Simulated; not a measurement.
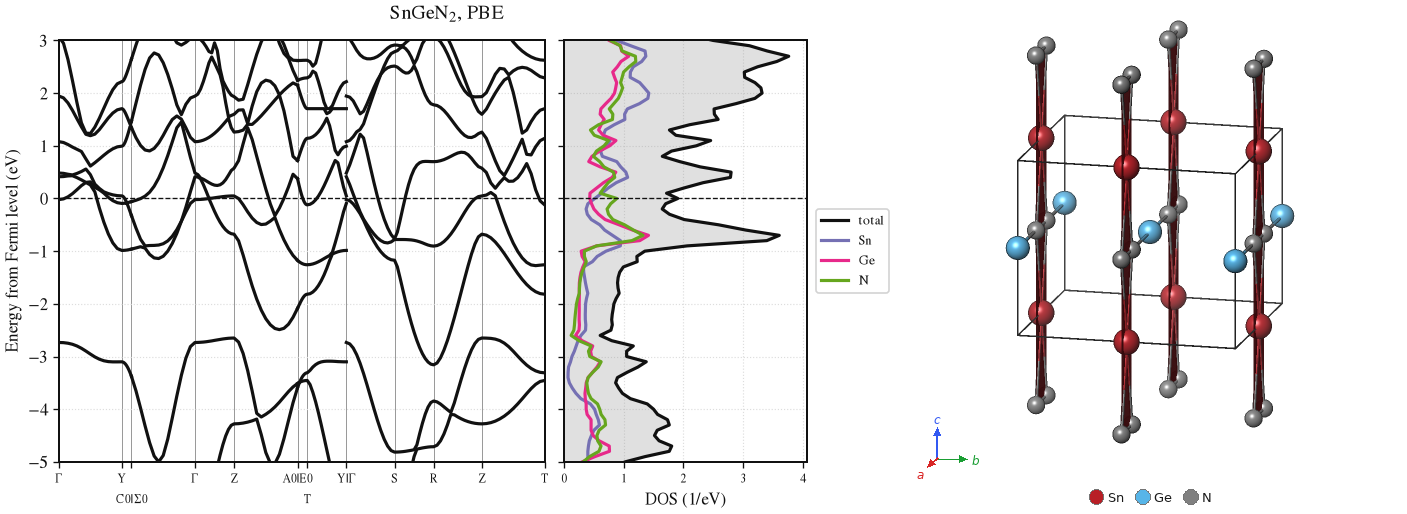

Band structure and density of states, beside the structure. Energies are counted from the Fermi level. The partial curves are projected on Löwdin-orthogonalised atomic shells.

System: SnGeN2, space group Cmmm, 4 atoms in the cell.

```cif
data_structure
_symmetry_space_group_name_H-M 'P 1'
_symmetry_Int_Tables_number 1
_cell_length_a 4.2165
_cell_length_b 4.2165
_cell_length_c 5.1411
_cell_angle_alpha 90.000
_cell_angle_beta 90.000
_cell_angle_gamma 98.781
_cell_volume 90.33
loop_
_atom_site_label
_atom_site_type_symbol
_atom_site_fract_x
_atom_site_fract_y
_atom_site_fract_z
_atom_site_occupancy
Sn1 Sn 0.50000 0.50000 0.00000 1
Ge1 Ge 0.00000 0.00000 0.50000 1
N1 N 0.60992 0.60992 0.50000 1
N2 N 0.39008 0.39008 0.50000 1
```

Level of theory: DFT PBE, scalar-relativistic, plane waves, PAW, no spin polarisation, 12×12×10 k mesh, 420 eV cutoff.

Does this material conduct, going by its bands?

Answer. A metal: 3 bands cross the Fermi level along this path.

What carries the states at the Fermi level?

Answer. By projected weight, the states within 0.3 eV of the Fermi level are N (40 %), Sn (30 %) and Ge (30 %).

What is the density of states at the Fermi level?

Answer. The density of states at the Fermi level is about 1.8 per eV and cell (mean within 0.25 eV), or 0.45 per atom.

By band count a gap could open at this filling. What closes it?

Answer. The last band that the electron count would fill rises to 0.43 eV above the Fermi level between Γ and Y, leaving holes there, and the next band dips to 0.77 eV below it at S, holding electrons: an overlap of 1.20 eV.

The structure is an invented one, so it need not be a known or stable phase.

The PBE single point behind this (4 atoms in its input) took 2.3 min of wall time on one thread of Intel Xeon at 2.7 GHz, with a peak memory of 0.99 GiB. Command: `dft run input.yaml --threads 1 --pin off --max-ram 2560MiB --backend cpu --events-out ev --progress --plain --runs-dir out`. The host was shared, so the time is rough. The program was a development build.
